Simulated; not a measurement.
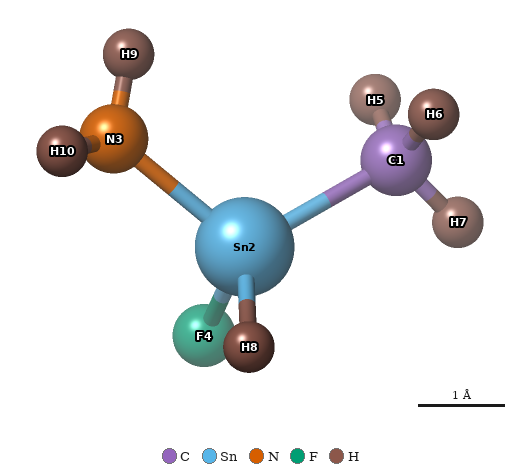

*The input geometry (ball-and-stick view, seen at a tilt; atoms are numbered from 1 in the order of the input). Sticks mark near contacts.*

**Geometry relaxation, with input and output: CH$_{6}$FNSn**

System: CH$_{6}$FNSn, SMILES [CH3][SnH]([NH2])[F].
Method: PBE0/def2-SVP, RKS, core potentials def2-SVP.

The geometry comes from this level: PBE0-D4/def2-TZVP. Figures and captions count atoms from 1; the log counts them from 0 in places.

**What the program printed**
```
The last accepted step is kept in runs//last_step.txt (removed where the run ends without a failure and the disk answers)
Functional definition: PBE0
  name "PBE0"
  parameter a = 0.25
  parameter kappa = 0.804
  parameter beta = 0.06672455060314922
  exchange = (1 - a)*pbe_x(kappa = kappa, mu = beta*pi^2/3) + a*exact_x
  correlation = pbe_c(beta = beta)
1161 factors; integrals over basis functions are off by at most 3.4e-4 eV
mean field evaluation 1: about -11153.3903 eV, gradient 7.2e1 eV
mean field evaluation 2: about -11139.2020 eV, gradient 1.0e2 eV
mean field evaluation 4: about -11163.8784 eV, gradient 5.7e0 eV
mean field evaluation 8: about -11163.9929 eV, gradient 1.8e-1 eV
mean field -11163.99292876 eV, -410.2691729056 hartree, gradient 3.2e-5 eV, S^2 0.000000; 0 other end points of the search recorded, 0 dependent functions left out
the calculation of the forces begins
reference -11163.99295966 eV, -410.2691740414 hartree; 25, 25 occupied and 73, 73 virtual orbitals, 1161 factors
relax step   1: F+E_penalty+E_count = -11163.99292876 eV  Δ(F+E_penalty+E_count) = +0.000e0 eV  max|allowed force component| = 3.724e-1 eV/Å  Δτ_max = 0.0000 Å  (26 SCF iters, accepted)
these checks for a lower state are left out or cut short: starts, cluster_reference, orbital_swaps, neighbouring_geometries, increment
1161 factors; integrals over basis functions are off by at most 3.5e-4 eV
mean field evaluation 16: about -11163.9655 eV, gradient 2.2e0 eV
mean field -11164.00775167 eV, -410.2697176376 hartree, gradient 9.2e-6 eV, S^2 0.000000; 0 other end points of the search recorded, 0 dependent functions left out
[... from here on the field's lines of each further geometry are left out, up to the last ...]
relax step   2: F+E_penalty+E_count = -11164.00775167 eV  Δ(F+E_penalty+E_count) = -1.482e-2 eV  max|allowed force component| = 1.065e-1 eV/Å  Δτ_max = 0.0383 Å  (31 SCF iters, accepted)
relax step   3: F+E_penalty+E_count = -11164.00898130 eV  Δ(F+E_penalty+E_count) = -1.230e-3 eV  max|allowed force component| = 3.873e-2 eV/Å  Δτ_max = 0.0173 Å  (31 SCF iters, accepted)
relax step   4: F+E_penalty+E_count = -11164.00931839 eV  Δ(F+E_penalty+E_count) = -3.371e-4 eV  max|allowed force component| = 1.393e-2 eV/Å  Δτ_max = 0.0109 Å  (23 SCF iters, accepted)
relax step   5: F+E_penalty+E_count = -11164.00943393 eV  Δ(F+E_penalty+E_count) = -1.155e-4 eV  max|allowed force component| = 1.370e-2 eV/Å  Δτ_max = 0.0111 Å  (22 SCF iters, accepted)
relax step   6: F+E_penalty+E_count = -11164.00962061 eV  Δ(F+E_penalty+E_count) = -1.867e-4 eV  max|allowed force component| = 6.680e-2 eV/Å  Δτ_max = 0.0604 Å  (29 SCF iters, accepted)
relax step   7: F+E_penalty+E_count = -11164.00984146 eV  Δ(F+E_penalty+E_count) = -2.208e-4 eV  max|allowed force component| = 3.337e-2 eV/Å  Δτ_max = 0.0025 Å  (24 SCF iters, accepted)
relax step   8: F+E_penalty+E_count = -11164.01005882 eV  Δ(F+E_penalty+E_count) = -2.174e-4 eV  max|allowed force component| = 1.170e-2 eV/Å  Δτ_max = 0.0256 Å  (31 SCF iters, accepted)
relax step   9: F+E_penalty+E_count = -11164.01022963 eV  Δ(F+E_penalty+E_count) = -1.708e-4 eV  max|allowed force component| = 4.330e-2 eV/Å  Δτ_max = 0.0569 Å  (30 SCF iters, accepted)
relax step  10: F+E_penalty+E_count = -11164.01032735 eV  Δ(F+E_penalty+E_count) = -9.772e-5 eV  max|allowed force component| = 2.927e-2 eV/Å  Δτ_max = 0.0215 Å  (31 SCF iters, accepted)
relax step  11: F+E_penalty+E_count = -11164.01039037 eV  Δ(F+E_penalty+E_count) = -6.302e-5 eV  max|allowed force component| = 1.598e-2 eV/Å  Δτ_max = 0.0368 Å  (31 SCF iters, accepted)
relax step  12: F+E_penalty+E_count = -11164.01044523 eV  Δ(F+E_penalty+E_count) = -5.486e-5 eV  max|allowed force component| = 1.416e-2 eV/Å  Δτ_max = 0.0114 Å  (23 SCF iters, accepted)
relax step  13: F+E_penalty+E_count = -11164.01046090 eV  Δ(F+E_penalty+E_count) = -1.567e-5 eV  max|allowed force component| = 1.232e-2 eV/Å  Δτ_max = 0.0021 Å  (21 SCF iters, accepted)
relax step  14: F+E_penalty+E_count = -11164.01046136 eV  Δ(F+E_penalty+E_count) = -4.590e-7 eV  max|allowed force component| = 1.268e-2 eV/Å  Δτ_max = 0.0012 Å  (20 SCF iters, accepted)
relax step  15: F+E_penalty+E_count = -11164.01046152 eV  Δ(F+E_penalty+E_count) = -1.600e-7 eV  max|allowed force component| = 1.284e-2 eV/Å  Δτ_max = 0.0009 Å  (21 SCF iters, accepted)
the calculation of the forces begins
reference -11164.01050975 eV, -410.2698189952 hartree; 25, 25 occupied and 73, 73 virtual orbitals, 1161 factors
relax step  16: F+E_penalty+E_count = -11164.01047876 eV  Δ(F+E_penalty+E_count) = -1.724e-5 eV  max|allowed force component| = 7.587e-3 eV/Å  Δτ_max = 0.0119 Å  (23 SCF iters, accepted)
```

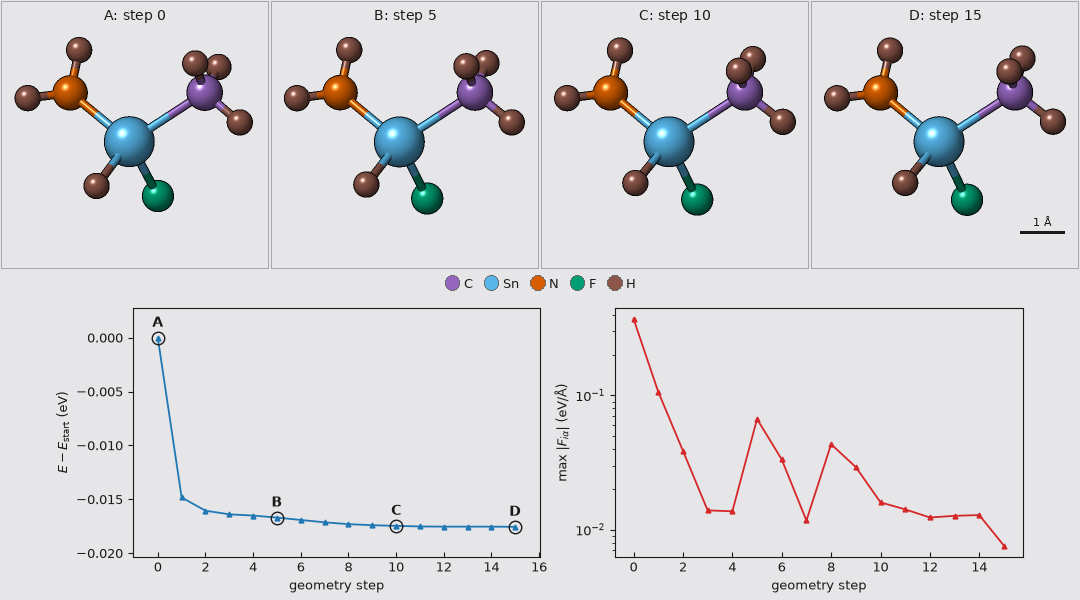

*Frames of the relaxation (ball-and-stick view, seen at a tilt) above the curves, on which the letters mark them (the first geometry is step 0 here and step 1 in the log).*

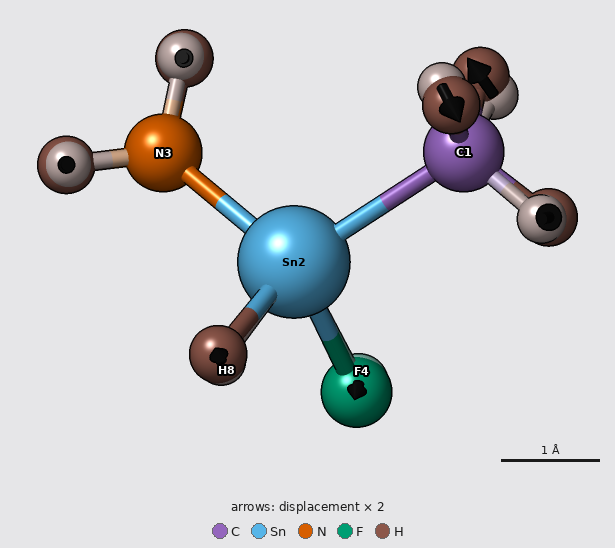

*Start (faint) and end (solid) with the displacements as black arrows, magnified 2 times (ball-and-stick view, seen at a tilt). The two geometries are laid on each other by the best rigid fit.*

After 15 geometry steps the energy has fallen by 0.018 eV. Largest force component: 0.37 eV/Å at the start, 0.0076 eV/Å at the end. The largest moves after the best rigid fit, 0.26 Å, are those of H5 and H6. By element the largest moves are H 0.26 Å, F 0.11 Å, Sn 0.02 Å, N 0.02 Å, C 0.01 Å. Distances before and after: Sn2–F4 1.931 → 1.951 Å, C1–Sn2 2.121 → 2.133 Å, C1–H5 1.090 → 1.099 Å, Sn2–N3 2.000 → 2.008 Å. (Atoms are counted from 1 in the order of the input.)

```
1161 factors; integrals over basis functions are off by at most 3.9e-4 eV
mean field -11164.01047876 eV, -410.2698178565 hartree, gradient 1.7e-5 eV, S^2 0.000000; 1 other end points of the search recorded, 0 dependent functions left out
the calculation of the forces begins
reference -11164.01050975 eV, -410.2698189952 hartree; 25, 25 occupied and 73, 73 virtual orbitals, 1161 factors
Total energy: -11164.01050975 eV, -410.2698189952 hartree
Atom 0 at    -1.025802     1.200947     0.305780 Å, force    -0.001635     0.003606     0.002812 eV/Å
Atom 1 at    -0.003667    -0.411041    -0.646839 Å, force     0.002901    -0.000241    -0.004417 eV/Å
Atom 2 at     1.510708    -1.096931     0.479936 Å, force    -0.007587     0.003049     0.001452 eV/Å
Atom 3 at    -1.315243    -1.854309    -0.705404 Å, force    -0.002021    -0.000357     0.000829 eV/Å
Atom 4 at    -0.972827     1.071954     1.395929 Å, force    -0.000778     0.000691    -0.003346 eV/Å
Atom 5 at    -0.569917     2.162245     0.030427 Å, force    -0.001427    -0.004335     0.000651 eV/Å
Atom 6 at    -2.079373     1.192665    -0.005184 Å, force     0.002170    -0.000047     0.001504 eV/Å
Atom 7 at     0.481478    -0.249189    -2.280269 Å, force     0.000565    -0.000080     0.001001 eV/Å
Atom 8 at     1.680982    -0.684598     1.389821 Å, force     0.000520     0.001148     0.004795 eV/Å
Atom 9 at     2.376761    -1.382942     0.038603 Å, force     0.007291    -0.003434    -0.005281 eV/Å
Dipole moment:     0.459033     0.669264     0.122544 e Å
```

**Trajectory as extended XYZ (Å, eV, eV/Å), 10 of the 16 frames kept, from step=1 to step=16**
```
10
Properties=species:S:1:pos:R:3:forces:R:3 step=1 energy=-11163.99293
C    -1.0233    1.1869    0.3056    0.1066  -0.0684  -0.0867
Sn   -0.0126   -0.4241   -0.6328    0.0922   0.2240  -0.1240
N     1.5222   -1.0852    0.4658   -0.0383  -0.0976   0.0308
F    -1.3086   -1.8554   -0.5934   -0.3320  -0.3724  -0.0039
H    -1.1915    0.9354    1.3529   -0.0472  -0.0714   0.2987
H    -0.4324    2.1007    0.2428    0.1545   0.2711  -0.0130
H    -1.9853    1.3425   -0.1813   -0.2842   0.0526  -0.1329
H     0.4133   -0.3293   -2.2803    0.0399   0.0390  -0.1017
H     1.7197   -0.6107    1.3332    0.0492   0.1214   0.2710
H     2.3816   -1.3120   -0.0097    0.2593  -0.0983  -0.1382
10
Properties=species:S:1:pos:R:3:forces:R:3 step=3 energy=-11164.00898
C    -1.0307    1.1944    0.3077    0.0201  -0.0036  -0.0168
Sn   -0.0190   -0.4320   -0.6353   -0.0040  -0.0265   0.0387
N     1.5350   -1.0843    0.4663   -0.0040   0.0210  -0.0120
F    -1.3197   -1.8860   -0.6132    0.0100   0.0022  -0.0050
H    -1.1836    0.9631    1.3714    0.0165  -0.0105  -0.0136
H    -0.4340    2.1125    0.2156   -0.0143   0.0155   0.0071
H    -2.0091    1.3444   -0.1687    0.0024   0.0013  -0.0029
H     0.4172   -0.3117   -2.2872   -0.0021   0.0082   0.0159
H     1.7265   -0.6279    1.3517   -0.0132  -0.0033  -0.0061
H     2.4004   -1.3237   -0.0055   -0.0114  -0.0043  -0.0053
10
Properties=species:S:1:pos:R:3:forces:R:3 step=4 energy=-11164.00932
C    -1.0287    1.1960    0.3057   -0.0006  -0.0054   0.0006
Sn   -0.0196   -0.4322   -0.6341    0.0056  -0.0105   0.0076
N     1.5329   -1.0848    0.4670    0.0082   0.0139   0.0021
F    -1.3178   -1.8878   -0.6164   -0.0008   0.0019   0.0006
H    -1.1728    0.9626    1.3701    0.0033   0.0053  -0.0034
H    -0.4394    2.1188    0.2108   -0.0046  -0.0024  -0.0005
H    -2.0110    1.3395   -0.1645    0.0026   0.0008   0.0028
H     0.4175   -0.3085   -2.2842    0.0034   0.0048  -0.0034
H     1.7238   -0.6294    1.3529   -0.0082  -0.0034  -0.0026
H     2.3981   -1.3254   -0.0044   -0.0088  -0.0050  -0.0039
10
Properties=species:S:1:pos:R:3:forces:R:3 step=6 energy=-11164.00962
C    -1.0271    1.1965    0.3048   -0.0452   0.0524   0.0393
Sn   -0.0161   -0.4279   -0.6367   -0.0036   0.0105  -0.0307
N     1.5255   -1.0853    0.4715    0.0282  -0.0056   0.0071
F    -1.3151   -1.8833   -0.6451    0.0004   0.0047   0.0014
H    -1.1094    0.9927    1.3836    0.0001   0.0209  -0.0653
H    -0.4733    2.1359    0.1524   -0.0330  -0.0639   0.0074
H    -2.0380    1.2957   -0.1193    0.0668  -0.0093   0.0329
H     0.4359   -0.2847   -2.2819   -0.0003  -0.0064   0.0025
H     1.7119   -0.6426    1.3645    0.0004  -0.0060  -0.0069
H     2.3889   -1.3483    0.0091   -0.0139   0.0028   0.0123
10
Properties=species:S:1:pos:R:3:forces:R:3 step=8 energy=-11164.01006
C    -1.0275    1.1974    0.3055   -0.0092   0.0097   0.0056
Sn   -0.0132   -0.4238   -0.6398    0.0045   0.0026   0.0008
N     1.5237   -1.0878    0.4727   -0.0016   0.0028  -0.0034
F    -1.3163   -1.8752   -0.6536   -0.0034  -0.0029  -0.0007
H    -1.0891    1.0043    1.3860    0.0020   0.0032  -0.0103
H    -0.4890    2.1403    0.1342   -0.0048  -0.0104   0.0005
H    -2.0449    1.2788   -0.1014    0.0117  -0.0032   0.0054
H     0.4440   -0.2825   -2.2832    0.0009   0.0001   0.0001
H     1.7075   -0.6497    1.3682   -0.0012   0.0005   0.0031
H     2.3880   -1.3531    0.0142    0.0011  -0.0025  -0.0010
10
Properties=species:S:1:pos:R:3:forces:R:3 step=9 energy=-11164.01023
C    -1.0269    1.1987    0.3058   -0.0186   0.0237   0.0091
Sn   -0.0090   -0.4180   -0.6438    0.0040  -0.0017   0.0111
N     1.5182   -1.0909    0.4758   -0.0047   0.0041  -0.0038
F    -1.3172   -1.8651   -0.6750    0.0011  -0.0011  -0.0025
H    -1.0394    1.0300    1.3928    0.0008   0.0105  -0.0398
H    -0.5208    2.1513    0.0896   -0.0234  -0.0339   0.0112
H    -2.0625    1.2415   -0.0622    0.0433   0.0007   0.0176
H     0.4606   -0.2689   -2.2829   -0.0001  -0.0004  -0.0002
H     1.6969   -0.6632    1.3773   -0.0034   0.0003   0.0005
H     2.3833   -1.3666    0.0254    0.0011  -0.0021  -0.0032
10
Properties=species:S:1:pos:R:3:forces:R:3 step=11 energy=-11164.01039
C    -1.0253    1.1994    0.3050   -0.0070   0.0039   0.0052
Sn   -0.0050   -0.4148   -0.6468   -0.0054   0.0160   0.0132
N     1.5118   -1.0974    0.4799    0.0009   0.0001  -0.0018
F    -1.3179   -1.8572   -0.6953    0.0053  -0.0005  -0.0064
H    -0.9894    1.0597    1.3949   -0.0001   0.0041  -0.0135
H    -0.5552    2.1584    0.0448   -0.0078  -0.0114   0.0039
H    -2.0749    1.2050   -0.0206    0.0160   0.0011   0.0043
H     0.4756   -0.2502   -2.2813   -0.0002  -0.0102   0.0006
H     1.6842   -0.6781    1.3864   -0.0056   0.0011  -0.0006
H     2.3791   -1.3760    0.0358    0.0040  -0.0042  -0.0049
10
Properties=species:S:1:pos:R:3:forces:R:3 step=13 energy=-11164.01046
C    -1.0260    1.2004    0.3059    0.0048  -0.0023  -0.0055
Sn   -0.0044   -0.4124   -0.6460   -0.0012  -0.0001  -0.0044
N     1.5111   -1.0981    0.4801    0.0064   0.0016   0.0041
F    -1.3166   -1.8552   -0.7016    0.0000  -0.0002   0.0007
H    -0.9825    1.0661    1.3953    0.0011  -0.0021   0.0123
H    -0.5629    2.1603    0.0389    0.0031   0.0060  -0.0025
H    -2.0768    1.1995   -0.0131   -0.0092  -0.0008  -0.0034
H     0.4796   -0.2525   -2.2799   -0.0001   0.0004   0.0002
H     1.6837   -0.6805    1.3874   -0.0017  -0.0018  -0.0016
H     2.3778   -1.3789    0.0358   -0.0031  -0.0006   0.0000
10
Properties=species:S:1:pos:R:3:forces:R:3 step=14 energy=-11164.01046
C    -1.0259    1.2003    0.3058    0.0045  -0.0016  -0.0047
Sn   -0.0045   -0.4124   -0.6463   -0.0002   0.0004  -0.0053
N     1.5114   -1.0970    0.4796   -0.0040   0.0036   0.0072
F    -1.3162   -1.8556   -0.7013   -0.0012  -0.0013   0.0007
H    -0.9825    1.0656    1.3953    0.0008  -0.0022   0.0127
H    -0.5625    2.1601    0.0393    0.0037   0.0064  -0.0028
H    -2.0766    1.2000   -0.0132   -0.0099  -0.0013  -0.0036
H     0.4789   -0.2525   -2.2803    0.0002   0.0004  -0.0002
H     1.6832   -0.6804    1.3874   -0.0007  -0.0005   0.0022
H     2.3777   -1.3795    0.0365    0.0067  -0.0038  -0.0060
10
Properties=species:S:1:pos:R:3:forces:R:3 step=16 energy=-11164.01048
C    -1.0258    1.2009    0.3058   -0.0016   0.0036   0.0028
Sn   -0.0037   -0.4110   -0.6468    0.0029  -0.0002  -0.0044
N     1.5107   -1.0969    0.4799   -0.0076   0.0030   0.0015
F    -1.3152   -1.8543   -0.7054   -0.0020  -0.0004   0.0008
H    -0.9728    1.0720    1.3959   -0.0008   0.0007  -0.0033
H    -0.5699    2.1622    0.0304   -0.0014  -0.0043   0.0007
H    -2.0794    1.1927   -0.0052    0.0022   0.0000   0.0015
H     0.4815   -0.2492   -2.2803    0.0006  -0.0001   0.0010
H     1.6810   -0.6846    1.3898    0.0005   0.0011   0.0048
H     2.3768   -1.3829    0.0386    0.0073  -0.0034  -0.0053
```

This output came from the following input.

**Input file**
```yaml
crystal:
  periodic: [false, false, false]
  atoms:
    - {symbol: C, position_ang: [-1.023300, 1.186900, 0.305600]}
    - {symbol: Sn, position_ang: [-0.012600, -0.424100, -0.632800]}
    - {symbol: "N", position_ang: [1.522200, -1.085200, 0.465800]}
    - {symbol: F, position_ang: [-1.308600, -1.855400, -0.593400]}
    - {symbol: H, position_ang: [-1.191500, 0.935400, 1.352900]}
    - {symbol: H, position_ang: [-0.432400, 2.100700, 0.242800]}
    - {symbol: H, position_ang: [-1.985300, 1.342500, -0.181300]}
    - {symbol: H, position_ang: [0.413300, -0.329300, -2.280300]}
    - {symbol: H, position_ang: [1.719700, -0.610700, 1.333200]}
    - {symbol: H, position_ang: [2.381600, -1.312000, -0.009700]}
basis:
  gaussian:
    orbitals: def2-SVP
relax: {}
hamiltonian:
  xc: {name: PBE0}
```

Run as:
```bash
dft run run.yaml --threads 1 --pin off --max-ram 3480MiB --events-out events.jsonl --progress --plain --runs-dir runs
```

**Results in brief**

```tsv
quantity	value
outcome	converged
total energy	−410.269819 hartree
basis functions	98
largest force	0.010 eV/Å
SCF solution under orbital rotations	stable
dipole moment	3.94 D
hardware	1 thread of Arm Neoverse V1, 24 GiB of memory available, shared host
wall time	95 s
peak memory	0.22 GiB
```
